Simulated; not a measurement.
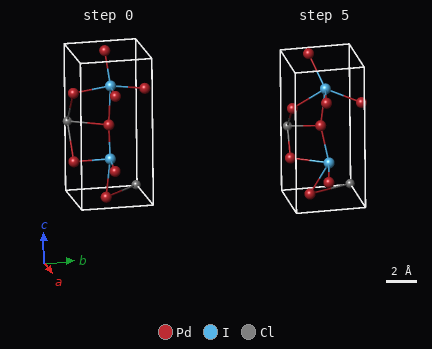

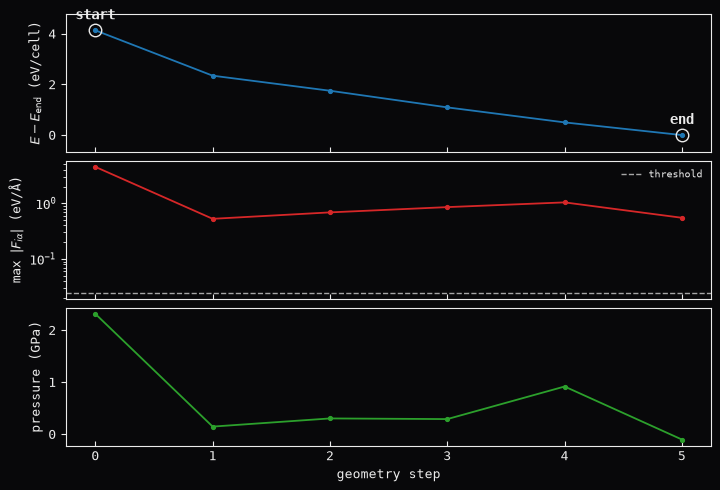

First and last geometry of a relaxation of a crystal of Pd3ICl (a generated structure, set up in P1) (coarse preliminary run), with the history of the run. The picture is a ball-and-stick view of the cell of the calculation, seen slightly off an axis.

These are results of an electronic-structure code, DFT PBE, scalar-relativistic, plane waves, PAW, not measurements. Settings: plane-wave cutoff 420 eV; k-point mesh 4 × 4 × 2; occupations gaussian; smearing width 0.2 eV; no spin polarisation; cell and atoms relaxed; force threshold 0.025 eV/Å; at most 60 steps.

What do the curves and the structures tell?

Answer. The run was cut off at its time limit before the relaxation converged, so the last structure is only a point on the way. The energy falls by 4.133 eV per cell of the calculation in 5 geometry steps. The largest force component goes from 4.5 to 0.55 eV/Å. Pressure: 2.31 GPa at the start and −0.10 GPa at the end. A Pd atom moves most relative to the cell: 0.86 Å roughly along [−1 −1 0]. By element the largest moves are Pd 0.86 Å, I 0.34 Å, Cl 0.33 Å. The volume changes by −9.9 %, with a 5.149 → 5.097 Å (−1.0 %), b 5.019 → 4.873 Å (−2.9 %), c 10.278 → 9.738 Å (−5.3 %), α 89.6° → 88.2°, β 92.6° → 98.4°, γ 91.0° → 93.0°. Among the contacts that change: Cl–Pd 3.320 → 2.292 Å, Pd–Pd 3.704 → 2.777 Å, Pd–Pd 3.565 → 2.745 Å, Cl–Pd 3.292 → 2.490 Å. Among the angles between lasting bonds that change: I–Pd–I 161.2° → 118.0°, I–Pd–I 165.1° → 127.1°, Pd–I–Pd 165.1° → 127.1°. The space group stays P1 (No. 1). Cost: 6.9 min on 1 thread of Arm Neoverse V1, with other jobs on the host, peak memory 0.75 GiB.
